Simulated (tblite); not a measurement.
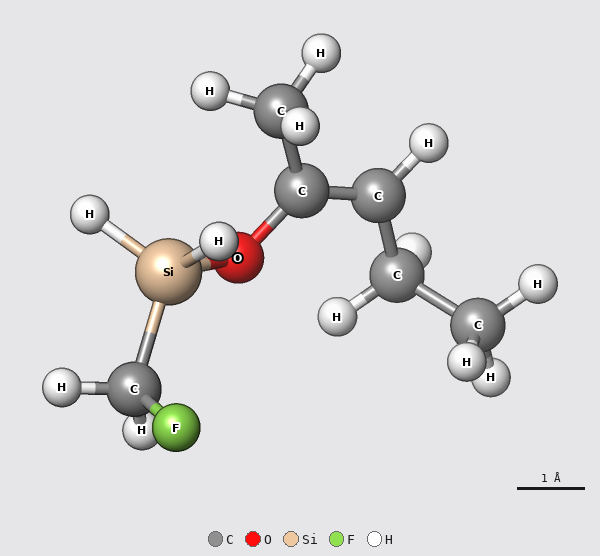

Fig. 1: The structure as given in the input (ball-and-stick view, seen at a tilt). Bond lengths as drawn: C–C 1.31 to 1.51 Å, C–F 1.39 Å, C–H 1.10 to 1.12 Å, C–O 1.40 Å, C–Si 1.86 Å, H–Si 1.48 Å and O–Si 1.74 Å.

## C₆H₁₃FOSi: geometry relaxation (part 1 of 4)

C₆H₁₃FOSi, computed with GFN2-xTB geometry optimisation, gas phase (tblite 0.8.0).

It belongs to a series of runs on one base structure; here: H on C replaced by C2H5.

### Input file
```
{"job": {"kind": "relax", "xc": "GFN2-xTB", "basis": "xTB"}, "charge": 0, "multiplicity": 1}
C     -2.677700     1.534800     0.512100
C     -2.105800     0.643600    -0.566200
C     -1.632300    -0.670400    -0.015600
C     -0.367900    -0.996400    -0.154700
C      0.133200    -2.313400     0.390000
O      0.547900    -0.149900    -0.781500
Si     2.202600    -0.255500    -0.251600
C      3.108500     1.368600    -0.346800
F      3.317900     1.923900     0.913200
H     -3.116000     2.416400    -0.017500
H     -1.904600     1.946400     1.200400
H     -3.478900     1.059900     1.107900
H     -1.231500     1.106300    -1.038800
H     -2.934200     0.450800    -1.291800
H     -2.361500    -1.330100     0.479000
H     -0.699900    -3.038800     0.476400
H      0.536200    -2.156500     1.415900
H      0.887600    -2.774600    -0.289700
H      2.160500    -0.705800     1.158600
H      2.880100    -1.276200    -1.088300
H      2.621800     2.093900    -1.030800
H      4.103400     1.142400    -0.781100
```

The first line tells a small driver script what to run in tblite; the rest is the geometry in Å.

Machine: 1 CPU thread, shared host.

Launched with:
```bash
OMP_NUM_THREADS=1 python <driver script> task.json out
```

### Output
```
step      E/eV     max force
  0    -816.60740    2.636
  1    -816.86209    1.521
  2    -816.96438    1.082
  3    -817.01472    0.632
  4    -817.05397    0.348
  5    -817.06884    0.362
  6    -817.10035    0.337
  7    -817.11910    0.289
  8    -817.13765    0.306
  9    -817.15199    0.266
 10    -817.16667    0.275
 11    -817.17977    0.233
 12    -817.19112    0.240
 13    -817.20038    0.300
 14    -817.20970    0.288
 15    -817.22075    0.251
 16    -817.23302    0.256
 17    -817.24465    0.218
 18    -817.25512    0.229
 19    -817.26425    0.186
 20    -817.27125    0.216
 21    -817.27698    0.196
 22    -817.28262    0.137
 23    -817.28851    0.186
 24    -817.29414    0.184
 25    -817.29863    0.152
 26    -817.30174    0.122
 27    -817.30393    0.092
 28    -817.30593    0.092
 29    -817.30819    0.109
 30    -817.31067    0.135
 31    -817.31313    0.127
 32    -817.31529    0.085
 33    -817.31726    0.095
 34    -817.31930    0.096
 35    -817.32135    0.099
 36    -817.32311    0.090
 37    -817.32448    0.082
 38    -817.32570    0.090
 39    -817.32700    0.107
 40    -817.32854    0.113
 41    -817.33017    0.088
 42    -817.33150    0.079
 43    -817.33235    0.063
 44    -817.33290    0.048
 45    -817.33332    0.046
 46    -817.33400    0.040
 47    -817.33454    0.048
 48    -817.33504    0.060
 49    -817.33541    0.061
 50    -817.33581    0.053
 51    -817.33625    0.040
 52    -817.33667    0.041
 53    -817.33696    0.038
 54    -817.33721    0.035
 55    -817.33750    0.036
 56    -817.33784    0.041
 57    -817.33818    0.042
 58    -817.33850    0.040
 59    -817.33885    0.040
 60    -817.33928    0.037
 61    -817.33976    0.043
 62    -817.34015    0.041
 63    -817.34044    0.034
 64    -817.34070    0.033
 65    -817.34096    0.032
 66    -817.34120    0.031
 67    -817.34141    0.034
 68    -817.34163    0.031
 69    -817.34189    0.042
 70    -817.34215    0.040
 71    -817.34234    0.028
 72    -817.34248    0.030
 73    -817.34263    0.030
 74    -817.34278    0.029
 75    -817.34289    0.019
 76    -817.34294    0.014
 77    -817.34298    0.013
 78    -817.34302    0.015
 79    -817.34306    0.013
 80    -817.34308    0.010
 81    -817.34310    0.011
 82    -817.34313    0.015
 83    -817.34317    0.018
 84    -817.34323    0.023
 85    -817.34329    0.019
 86    -817.34333    0.013
 87    -817.34338    0.014
 88    -817.34342    0.017
 89    -817.34346    0.016
 90    -817.34349    0.013
 91    -817.34351    0.009
```

### Trajectory as extended XYZ (Å, eV, eV/Å), 37 of the 92 frames kept, from step=0 to step=91
```
22
Properties=species:S:1:pos:R:3:forces:R:3 step=0 energy=-816.60740
C    -2.6777    1.5348    0.5121   -0.3300   1.5080   0.2730
C    -2.1058    0.6436   -0.5662   -0.5640  -0.6260  -0.0610
C    -1.6323   -0.6704   -0.0156   -1.0050   0.5410  -0.2010
C    -0.3679   -0.9964   -0.1547    1.1140  -0.8550  -0.0290
C     0.1332   -2.3134    0.3900    0.0710  -0.5470   0.0280
O     0.5479   -0.1499   -0.7815    1.6930  -0.7860   1.3650
Si    2.2026   -0.2555   -0.2516   -2.3210  -1.2420  -0.1400
C     3.1085    1.3686   -0.3468    0.6040   0.6570  -0.6290
F     3.3179    1.9239    0.9132   -0.1780  -0.0620  -0.7840
H    -3.1160    2.4164   -0.0175    0.1440  -0.4990   0.5970
H    -1.9046    1.9464    1.2004   -0.4820  -0.5320  -0.4290
H    -3.4789    1.0599    1.1079    0.5200   0.1360  -0.3750
H    -1.2315    1.1063   -1.0388   -0.5240   0.0680  -0.0980
H    -2.9342    0.4508   -1.2918    0.7260   0.1570   0.2000
H    -2.3615   -1.3301    0.4790    0.5790   0.4180  -0.3600
H    -0.6999   -3.0388    0.4764    0.3810   0.5160  -0.0590
H     0.5362   -2.1565    1.4159   -0.0820  -0.2820  -0.8320
H     0.8876   -2.7746   -0.2897   -0.4320   0.4870   0.7140
H     2.1605   -0.7058    1.1586    0.2420   0.3070  -0.3220
H     2.8801   -1.2762   -1.0883   -0.1340   0.2970   0.0800
H     2.6218    2.0939   -1.0308    0.2620  -0.0240   0.6970
H     4.1034    1.1424   -0.7811   -0.2840   0.3630   0.3650
22
Properties=species:S:1:pos:R:3:forces:R:3 step=3 energy=-817.01472
C    -2.6876    1.5681    0.5148    0.0500  -0.1210  -0.1550
C    -2.1211    0.6396   -0.5589    0.0370   0.1440   0.0460
C    -1.6298   -0.6590   -0.0296    0.2200   0.0310  -0.0880
C    -0.3565   -1.0238   -0.1520   -0.1660  -0.0940   0.0850
C     0.1302   -2.3281    0.3907   -0.1490  -0.0390  -0.0230
O     0.5952   -0.1900   -0.7208   -0.3590  -0.2840   0.3320
Si    2.1423   -0.2892   -0.2544    0.6120   0.0610   0.1470
C     3.1126    1.3662   -0.3678   -0.2740  -0.3630  -0.1040
F     3.3095    1.9239    0.8800   -0.1310   0.0040  -0.2050
H    -3.1191    2.4138    0.0017   -0.1970   0.3310   0.0730
H    -1.9175    1.9270    1.1882    0.0920  -0.0690   0.0540
H    -3.4582    1.0674    1.0933   -0.0330  -0.0130   0.0190
H    -1.2619    1.1085   -1.0432   -0.2490   0.1760  -0.1270
H    -2.9106    0.4560   -1.2910    0.0480   0.0010  -0.1100
H    -2.3386   -1.3147    0.4638    0.1700   0.0750  -0.1590
H    -0.6915   -3.0233    0.4745   -0.2230  -0.1480   0.0160
H     0.5372   -2.1707    1.3849    0.1520  -0.1360   0.0100
H     0.8776   -2.7585   -0.2634    0.1560  -0.0200   0.0350
H     2.1740   -0.6915    1.1477    0.2390   0.1210   0.0880
H     2.8720   -1.2627   -1.0847   -0.0840   0.0670  -0.0230
H     2.6298    2.1034   -1.0051   -0.0160   0.2180   0.0980
H     4.1016    1.1570   -0.7695    0.1050   0.0590  -0.0080
22
Properties=species:S:1:pos:R:3:forces:R:3 step=5 energy=-817.06884
C    -2.6887    1.5704    0.5084   -0.0590   0.1690   0.0330
C    -2.1222    0.6466   -0.5563   -0.0380   0.0010  -0.2230
C    -1.6231   -0.6528   -0.0371    0.0360   0.0390   0.0060
C    -0.3587   -1.0376   -0.1460   -0.1610   0.0560   0.1050
C     0.1211   -2.3361    0.3907    0.0080  -0.2660   0.0780
O     0.5927   -0.2139   -0.6872    0.2700   0.1090   0.0510
Si    2.1571   -0.2952   -0.2471   -0.0040  -0.0470   0.0670
C     3.1007    1.3492   -0.3797    0.1230   0.2580  -0.1090
F     3.2992    1.9235    0.8608   -0.1290  -0.0550   0.0190
H    -3.1309    2.4318    0.0113   -0.0260   0.0610   0.1460
H    -1.9154    1.9182    1.1879    0.0420  -0.0330  -0.0040
H    -3.4547    1.0688    1.0904   -0.0860  -0.0400   0.0290
H    -1.2828    1.1206   -1.0526    0.0470   0.2700  -0.1770
H    -2.9028    0.4569   -1.2974   -0.0340  -0.0220  -0.0590
H    -2.3241   -1.3072    0.4508   -0.1010  -0.0810  -0.0430
H    -0.7024   -3.0288    0.4751   -0.1580  -0.1930   0.0250
H     0.5460   -2.1825    1.3780    0.0620  -0.1080   0.0900
H     0.8837   -2.7560   -0.2552    0.0340  -0.0690  -0.0280
H     2.1923   -0.6811    1.1518    0.2670   0.0490   0.2400
H     2.8660   -1.2567   -1.0864    0.0450  -0.0960  -0.1370
H     2.6305    2.1173   -0.9937   -0.0590   0.0020  -0.0470
H     4.1059    1.1638   -0.7674   -0.0780  -0.0040  -0.0620
22
Properties=species:S:1:pos:R:3:forces:R:3 step=8 energy=-817.13765
C    -2.6987    1.5867    0.5045    0.0300  -0.1260  -0.0040
C    -2.1254    0.6686   -0.5816    0.0010   0.0600   0.0450
C    -1.6190   -0.6354   -0.0468   -0.0010  -0.0070  -0.0320
C    -0.3618   -1.0527   -0.1201    0.1810   0.0770   0.0410
C     0.1053   -2.3792    0.4028   -0.0110   0.1770  -0.0010
O     0.6204   -0.2344   -0.6269   -0.0270   0.0140   0.0570
Si    2.1884   -0.3106   -0.2228    0.0670  -0.0400   0.0310
C     3.0957    1.3588   -0.4080   -0.0580   0.0160   0.1330
F     3.2645    1.9167    0.8435    0.0260   0.0470   0.1620
H    -3.1514    2.4693    0.0498    0.0910  -0.0910   0.0780
H    -1.9074    1.9007    1.1849   -0.0740   0.0060  -0.0630
H    -3.4604    1.0676    1.0871    0.0370   0.0260  -0.0750
H    -1.3089    1.1806   -1.0941   -0.0150  -0.0130   0.0250
H    -2.9024    0.4540   -1.3200   -0.0670   0.0270   0.0060
H    -2.3235   -1.3068    0.4217   -0.1540   0.0940  -0.1120
H    -0.7358   -3.0682    0.4805    0.2570   0.0300   0.0110
H     0.5633   -2.2230    1.3811   -0.1740  -0.1740   0.0170
H     0.8902   -2.7672   -0.2476   -0.2800  -0.1230   0.0030
H     2.2696   -0.6568    1.1962    0.2420   0.0240  -0.0140
H     2.8647   -1.2642   -1.1104    0.0220  -0.0270   0.0280
H     2.6180    2.1401   -0.9945   -0.0740  -0.0830  -0.2220
H     4.1041    1.1747   -0.7801   -0.0200   0.0850  -0.1150
22
Properties=species:S:1:pos:R:3:forces:R:3 step=10 energy=-817.16667
C    -2.7011    1.5859    0.5035    0.0660  -0.1150  -0.0640
C    -2.1267    0.6813   -0.5939    0.0300  -0.1230   0.0610
C    -1.6162   -0.6292   -0.0525    0.0260   0.0220  -0.0840
C    -0.3543   -1.0491   -0.1043   -0.1100   0.0460   0.0210
C     0.0991   -2.3869    0.4092   -0.0320   0.1590  -0.0150
O     0.6352   -0.2358   -0.6009   -0.0140  -0.0110   0.1210
Si    2.2069   -0.3191   -0.2097    0.1150   0.0320  -0.0050
C     3.0921    1.3705   -0.4098   -0.1100  -0.1480   0.0400
F     3.2510    1.9170    0.8518    0.0530   0.0810  -0.1010
H    -3.1518    2.4770    0.0731    0.0320  -0.0110  -0.0550
H    -1.9087    1.8946    1.1793    0.0170  -0.0020   0.0440
H    -3.4627    1.0674    1.0813    0.0060  -0.0580  -0.0250
H    -1.3173    1.2082   -1.1114   -0.0960  -0.1350   0.1050
H    -2.9095    0.4546   -1.3290    0.0440   0.0790   0.0890
H    -2.3394   -1.3011    0.4007    0.0310   0.2040  -0.1820
H    -0.7318   -3.0858    0.4841    0.0990   0.0950  -0.0040
H     0.5568   -2.2545    1.3879   -0.0940  -0.0910   0.0760
H     0.8707   -2.7841   -0.2468   -0.1450  -0.0760  -0.0550
H     2.3250   -0.6452    1.2179    0.1830  -0.0010  -0.1500
H     2.8677   -1.2722   -1.1204   -0.0200   0.0500   0.1290
H     2.6055    2.1404   -1.0149    0.0030  -0.1630   0.0220
H     4.0992    1.1856   -0.7960   -0.0860   0.1650   0.0320
22
Properties=species:S:1:pos:R:3:forces:R:3 step=13 energy=-817.20038
C    -2.6984    1.5780    0.4995   -0.0070   0.0680   0.0830
C    -2.1270    0.6859   -0.6021   -0.0080   0.0350  -0.0230
C    -1.6114   -0.6178   -0.0705    0.0130  -0.0120  -0.0360
C    -0.3514   -1.0418   -0.0839   -0.0140  -0.0080   0.0120
C     0.0889   -2.3845    0.4171   -0.0090  -0.1360   0.0410
O     0.6550   -0.2385   -0.5510    0.0290   0.1110   0.0690
Si    2.2339   -0.3284   -0.1945   -0.0460   0.0210  -0.0020
C     3.0785    1.3695   -0.4107    0.0480   0.0050  -0.0500
F     3.2405    1.9288    0.8453    0.0040   0.1060  -0.1410
H    -3.1476    2.4821    0.0928    0.0300  -0.0530  -0.1360
H    -1.9082    1.8842    1.1780    0.0540  -0.0470   0.0840
H    -3.4632    1.0590    1.0705   -0.0060  -0.0950   0.0180
H    -1.3363    1.2252   -1.1210    0.1140  -0.0430   0.0000
H    -2.9131    0.4642   -1.3303   -0.0330   0.0190   0.0110
H    -2.3560   -1.2734    0.3548   -0.0320  -0.0480  -0.0500
H    -0.7239   -3.0945    0.4877   -0.2950   0.0570  -0.0050
H     0.5399   -2.3004    1.4030    0.0470   0.0870   0.0400
H     0.8321   -2.8088   -0.2519    0.0630   0.0820  -0.0690
H     2.4149   -0.6328    1.2253    0.1200  -0.0890  -0.0480
H     2.8698   -1.2763   -1.1169    0.0360  -0.0200   0.0550
H     2.5882    2.1212   -1.0326   -0.1280  -0.0860   0.0920
H     4.0843    1.2186   -0.8093    0.0210   0.0440   0.0530
22
Properties=species:S:1:pos:R:3:forces:R:3 step=15 energy=-817.22075
C    -2.6967    1.5772    0.5028    0.0050  -0.0030   0.0600
C    -2.1270    0.6920   -0.6082    0.0270   0.1180   0.0030
C    -1.6077   -0.6102   -0.0873   -0.0310  -0.0740   0.0380
C    -0.3507   -1.0401   -0.0684    0.1430  -0.0360   0.0280
C     0.0790   -2.3945    0.4257   -0.0610  -0.0540  -0.0090
O     0.6689   -0.2337   -0.5055   -0.0610   0.0700   0.0630
Si    2.2514   -0.3331   -0.1835   -0.0630  -0.0390   0.0300
C     3.0711    1.3652   -0.4173    0.0890   0.1250   0.0000
F     3.2329    1.9476    0.8243   -0.0230   0.1250   0.0710
H    -3.1436    2.4834    0.0934    0.0520  -0.0980  -0.0440
H    -1.9023    1.8717    1.1858   -0.0400  -0.0400   0.0260
H    -3.4631    1.0445    1.0644    0.0520   0.0070  -0.0110
H    -1.3419    1.2326   -1.1275    0.1820   0.0440  -0.0520
H    -2.9170    0.4734   -1.3301   -0.0660   0.0060  -0.0320
H    -2.3667   -1.2571    0.3163   -0.0770  -0.2010   0.0170
H    -0.7473   -3.0942    0.4896   -0.1940   0.1130   0.0000
H     0.5338   -2.3245    1.4156    0.0130   0.0840  -0.1200
H     0.8125   -2.8173   -0.2607    0.0060   0.1080   0.0590
H     2.4891   -0.6321    1.2247    0.0730  -0.1330   0.0460
H     2.8735   -1.2795   -1.1084    0.0630  -0.0780  -0.0230
H     2.5643    2.1013   -1.0339   -0.2360   0.0270  -0.0800
H     4.0770    1.2466   -0.8126    0.1480  -0.0680  -0.0730
22
Properties=species:S:1:pos:R:3:forces:R:3 step=18 energy=-817.25512
C    -2.6881    1.5699    0.5119    0.0800  -0.0990  -0.1230
C    -2.1188    0.7061   -0.6180    0.1030  -0.1200   0.0020
C    -1.6056   -0.6099   -0.1096   -0.0710  -0.0310   0.0430
C    -0.3453   -1.0352   -0.0401   -0.0940   0.0480  -0.0030
C     0.0536   -2.4085    0.4363   -0.0940   0.1940  -0.0770
O     0.6842   -0.2122   -0.4242    0.0100  -0.0910   0.1240
Si    2.2769   -0.3407   -0.1618    0.1070   0.0140   0.0590
C     3.0686    1.3748   -0.4262   -0.0560   0.0660   0.0020
F     3.2205    1.9995    0.7976   -0.0440   0.0500   0.0290
H    -3.1274    2.4694    0.0851    0.0040   0.0100   0.1200
H    -1.8976    1.8482    1.2057   -0.0680   0.0130  -0.0070
H    -3.4570    1.0197    1.0542    0.0520   0.0800  -0.0210
H    -1.3250    1.2431   -1.1384   -0.0130   0.0090   0.0320
H    -2.9282    0.4935   -1.3281    0.1400   0.0610   0.0070
H    -2.3921   -1.2563    0.2518    0.1040  -0.1780  -0.0180
H    -0.8094   -3.0712    0.4924    0.0830   0.1350   0.0020
H     0.5217   -2.3507    1.4221   -0.0350   0.0100  -0.1560
H     0.7774   -2.8193   -0.2692   -0.0670  -0.0160   0.1280
H     2.6201   -0.6549    1.2238   -0.0530  -0.1270   0.0360
H     2.8880   -1.2950   -1.0928   -0.0310  -0.0070  -0.0250
H     2.4935    2.0624   -1.0461   -0.0060   0.0070  -0.0620
H     4.0793    1.2867   -0.8274   -0.0510  -0.0280  -0.0930
```

Time and hardware: the GFN2-xTB geometry optimisation behind this (22 atoms in its input) took 0.66 s on one thread of Arm Neoverse V2, with a peak memory of 0.18 GiB. The machine was shared with other jobs.
